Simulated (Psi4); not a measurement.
# BP86/6-311+G(d) (density fitting) run of Li3F3 ((LiF)3 ring)

What is the electrostatic solvation energy at fixed shape (IEF-PCM, n-heptane) of Li3F3 ((LiF)3 ring) at BP86/6-311+G* (density fitting)? 

The results are computed with Psi4 1.11.

1 further run of the same task is left out (it didn't finish).

### 1 The structure to begin with

Li3F3 has 6 atoms, charge 0, and is taken as a singlet. Geometry: a GFN2-xTB relaxation, a rough one for these elements and not checked as a minimum.

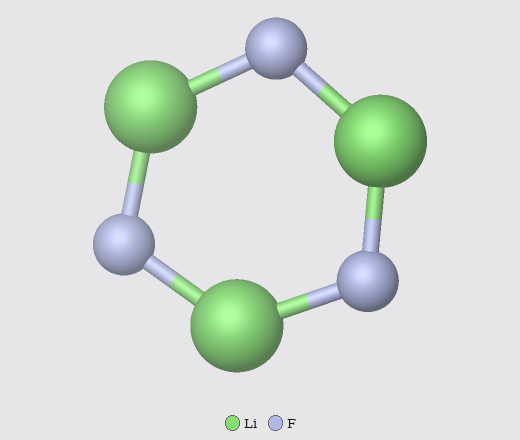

Viewed from a chosen angle; lithium green, fluorine light blue.

### 2 Energy and one-electron properties at BP86/6-311+G(d) (density fitting)

Contents of f3li3.xyz:

```xyz
6
F3Li3
Li     1.334160     0.891950     0.167590
F     -0.024050     1.401680     0.983600
Li    -1.356510     0.429070     0.759550
F     -1.416010    -0.946370    -0.177660
Li     0.022440    -1.321560    -0.927320
F      1.439980    -0.454780    -0.805770
```

Contents of calc.py:

```python
import psi4

psi4.set_memory('1600 MB')
psi4.set_num_threads(1)
psi4.core.set_output_file('run.log', False)

with open('f3li3.xyz') as f:
    atoms = ''.join(f.readlines()[2:])
geom = psi4.geometry('0 1\n' + atoms + 'symmetry c1\nno_reorient\nno_com')

options = {'basis': '6-311+G*'}
psi4.set_options(options)

E, wfn = psi4.energy('BP86', return_wfn=True)
psi4.oeprop(wfn, 'MBIS_CHARGES', 'WIBERG_LOWDIN_INDICES')
print(f'BP86 energy: {E:.10f} Eh')
for k, v in sorted(psi4.core.scalar_variables().items()):
    print(f'{k:45s} {v:18.10f}')
```

Run with:

```
$ python calc.py
```

run.log:

```text
[...]
  Running in c1 symmetry.
[...]
  Nuclear repulsion =  112.845072766885309
[...]
  Multiplicity = 1
[...]
  Nalpha       = 18
  Nbeta        = 18
[...]
    Number of basis functions: 132
[...]
   @DF-RKS iter   1:  -322.04049166530319   -8.80311e-01   9.38687e-03 DIIS/ADIIS
[...]
   @DF-RKS iter   8:  -322.52981896701851   -1.41789e-08   3.02685e-07 DIIS
[...]
    Orbital Energies [Eh]
    ---------------------
    Doubly Occupied:
       1A    -24.164415     2A    -24.164403     3A    -24.164319
       4A     -1.802267     5A     -1.801297     6A     -1.801201
       7A     -0.964075     8A     -0.963975     9A     -0.962236
      10A     -0.313192    11A     -0.305426    12A     -0.300506
      13A     -0.300446    14A     -0.290881    15A     -0.278475
      16A     -0.278394    17A     -0.276743    18A     -0.276616
[...]
  @DF-RKS Final Energy:  -322.52981896701851
   => Energetics <=
    Nuclear Repulsion Energy =            112.8450727668853091
    One-Electron Energy =                -677.1885037401209502
    Two-Electron Energy =                 279.1671825368125610
    DFT Exchange-Correlation Energy =     -37.3535705305954764
    Empirical Dispersion Energy =           0.0000000000000000
    VV10 Nonlocal Energy =                  0.0000000000000000
    Total Energy =                       -322.5298189670185138
[...]
 Multipole Moments:
 ------------------------------------------------------------------------------------
     Multipole            Electronic (a.u.)      Nuclear  (a.u.)        Total (a.u.)
 ------------------------------------------------------------------------------------
 L = 1.  Multiply by 2.5417464519 to convert [e a0] to [Debye]
 Dipole X            :          0.0009410           -0.0008504            0.0000906
 Dipole Y            :         -0.0075099            0.0059526           -0.0015573
 Dipole Z            :         -0.0023810            0.0018708           -0.0005101
 Magnitude           :                                                    0.0016412
[...]
```

On the terminal:

```text
BP86 energy: -322.5298189670 Eh
CURRENT ENERGY                                   -322.5298189670
CURRENT REFERENCE ENERGY                         -322.5298189670
DD SOLVATION ENERGY                                 0.0000000000
DFT FUNCTIONAL TOTAL ENERGY                      -322.5298189670
DFT TOTAL ENERGY                                 -322.5298189670
DFT VV10 ENERGY                                     0.0000000000
DFT XC ENERGY                                     -37.3535705306
GRID ELECTRONS ALPHA                               18.0000139815
GRID ELECTRONS BETA                                18.0000139815
GRID ELECTRONS TOTAL                               36.0000279631
NUCLEAR REPULSION ENERGY                          112.8450727669
ONE-ELECTRON ENERGY                              -677.1885037401
PCM POLARIZATION ENERGY                             0.0000000000
PE ENERGY                                           0.0000000000
SCF ITERATION ENERGY                             -322.5298189670
SCF ITERATIONS                                      8.0000000000
SCF TOTAL ENERGY                                 -322.5298189670
TWO-ELECTRON ENERGY                               279.1671825368
XC GRID RADIAL POINTS                              75.0000000000
XC GRID SPHERICAL POINTS                          302.0000000000
XC GRID TOTAL POINTS                           131216.0000000000
```

Wall time 9.3 s (1 thread of AMD EPYC 9R45 (Zen 5), shared host); peak memory 0.67 GiB.

Atomic charges (e):

```
atom    MBIS
 Li1  +0.873
  F2  -0.873
 Li3  +0.873
  F4  -0.873
 Li5  +0.873
  F6  -0.873
```

### 3 The charge distribution at BP86/6-311+G(d) (density fitting, IEF-PCM n-heptane)

Contents of f3li3.py:

```python
import psi4

psi4.set_memory('1600 MB')
psi4.set_num_threads(1)
psi4.core.set_output_file('psi4.out', False)

geom = psi4.geometry("""
Li     1.334160     0.891950     0.167590
F     -0.024050     1.401680     0.983600
Li    -1.356510     0.429070     0.759550
F     -1.416010    -0.946370    -0.177660
Li     0.022440    -1.321560    -0.927320
F      1.439980    -0.454780    -0.805770
symmetry c1
no_reorient
no_com
""")

psi4.set_options({
    'basis': '6-311+G*',
    'pcm': True,
})
psi4.pcm_helper("""
  Units = Angstrom
  Medium {
    SolverType = IEFPCM
    Solvent = C7H16
  }
  Cavity {
    Type = GePol
    RadiiSet = Bondi
    Scaling = True
    Area = 0.4
    Mode = Implicit
  }
""")

e_tot, wfn = psi4.energy('bp86', return_wfn=True)
psi4.oeprop(wfn, 'MBIS_CHARGES', 'WIBERG_LOWDIN_INDICES')
print('E =', round(e_tot, 9))
```

Run with:

```
$ python f3li3.py
```

psi4.out:

```text
[...]
  Running in c1 symmetry.
[...]
  Nuclear repulsion =  112.845072766885309
[...]
  Multiplicity = 1
[...]
  Nalpha       = 18
  Nbeta        = 18
[...]
    Number of basis functions: 132
[...]
   @DF-RKS iter   1:  -322.04622503514668   -8.60748e-01   9.40169e-03 DIIS/ADIIS
[...]
   @DF-RKS iter   8:  -322.53628614142019   -2.83306e-08   1.24833e-07 DIIS
[...]
    Orbital Energies [Eh]
    ---------------------
    Doubly Occupied:
       1A    -24.169173     2A    -24.169165     3A    -24.169066
       4A     -1.803749     5A     -1.802775     6A     -1.802680
       7A     -0.969063     8A     -0.968961     9A     -0.967209
      10A     -0.317559    11A     -0.310922    12A     -0.304932
      13A     -0.304864    14A     -0.295837    15A     -0.283648
      16A     -0.283565    17A     -0.282544    18A     -0.282408
[...]
  @DF-RKS Final Energy:  -322.53628614142019
   => Energetics <=
    Nuclear Repulsion Energy =            112.8450727668853091
    One-Electron Energy =                -677.1891877897475069
    Two-Electron Energy =                 279.1707312776047729
    DFT Exchange-Correlation Energy =     -37.3563451301907321
    Empirical Dispersion Energy =           0.0000000000000000
    VV10 Nonlocal Energy =                  0.0000000000000000
    PCM Polarization Energy =              -0.0065572659720270
    Total Energy =                       -322.5362861414201916
[...]
 Multipole Moments:
 ------------------------------------------------------------------------------------
     Multipole            Electronic (a.u.)      Nuclear  (a.u.)        Total (a.u.)
 ------------------------------------------------------------------------------------
 L = 1.  Multiply by 2.5417464519 to convert [e a0] to [Debye]
 Dipole X            :          0.0010875           -0.0008504            0.0002372
 Dipole Y            :         -0.0075085            0.0059526           -0.0015558
 Dipole Z            :         -0.0023944            0.0018708           -0.0005236
 Magnitude           :                                                    0.0016586
[...]
```

On the terminal:

```text
Absolute value of the relative difference between the Gauss' theorem (-17.25) and computed (-17.5947) values of the total nuclear ASC higher than threshold (0.0199824).
Consider changing the average area of the cavity finite elements.
Normally an error, this has been commuted to a warning via patch.
Please report this issue:

Absolute value of the relative difference between the Gauss' theorem (-17.25) and computed (-17.5947) values of the total nuclear ASC higher than threshold (0.0199824).
Consider changing the average area of the cavity finite elements.
Normally an error, this has been commuted to a warning via patch.
Please report this issue:

E = -322.536286141
```

It took 12 s on 1 thread of AMD EPYC 9R45 (Zen 5), shared host; peak memory 0.68 GiB.

Atomic charges (e):

| atom | MBIS |
| --- | --- |
| Li1 | +0.881 |
| F2 | -0.881 |
| Li3 | +0.881 |
| F4 | -0.881 |
| Li5 | +0.881 |
| F6 | -0.881 |

### 4 What came out

At BP86/6-311+G* (density fitting):

```
                                        quantity          value
                         gas phase: total energy  -322.52982 Eh
                        gas phase: dipole moment         0.00 D
                          gas phase: HOMO energy       -7.53 eV
                          gas phase: LUMO energy       -0.59 eV
                        gas phase: HOMO–LUMO gap        6.94 eV
                IEF-PCM, n-heptane: total energy  -322.53629 Eh
               IEF-PCM, n-heptane: dipole moment         0.00 D
                 IEF-PCM, n-heptane: HOMO energy       -7.68 eV
                 IEF-PCM, n-heptane: LUMO energy       -0.57 eV
               IEF-PCM, n-heptane: HOMO–LUMO gap        7.12 eV
  IEF-PCM, n-heptane: solvent term in the energy   -17.2 kJ/mol
energy change from gas to solvent at fixed shape      -0.176 eV
```

What this shows: The solvent model (IEF-PCM, n-heptane) lowers the energy by 0.18 eV (−4.1 kcal/mol) at the same shape. It holds the electrostatic part alone, without cavity or dispersion terms.
